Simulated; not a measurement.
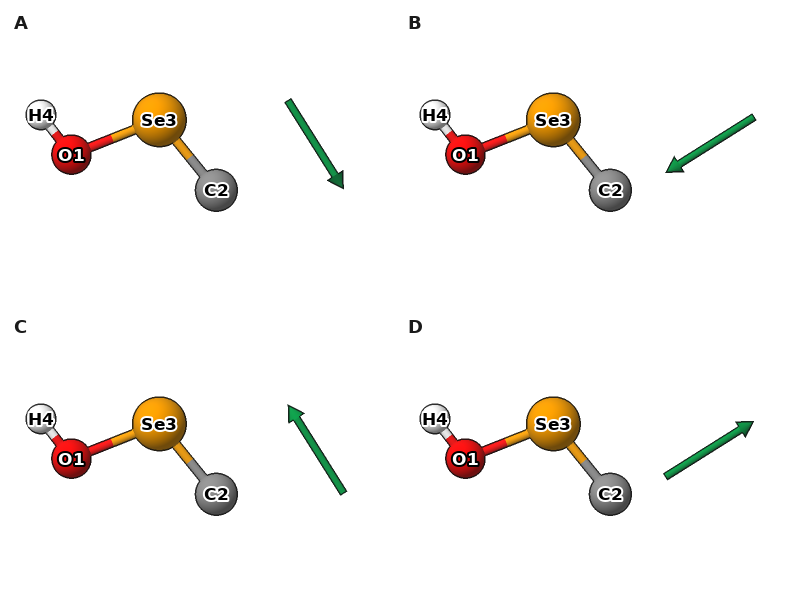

The same molecule four times, each with an arrow. State: neutral, doublet. Computed geometry: PBE0-D4/def2-TZVP optimisation. No frequency run is at hand to confirm it as a minimum. Properties computed with UKS PBE0-D4/def2-TZVP.

**Which arrow points along the dipole moment, from the negative to the positive end?**

C. The dipole moment is 3.64 D; it points from the side of C2 to the side of H4 (the outermost atoms at the two ends).

Run time: the PBE0-D4/def2-TZVP run behind this (4 atoms in its input) took 20 s of wall time on 2 threads of Arm Neoverse V2. The host was shared with other jobs. The program was a development build.
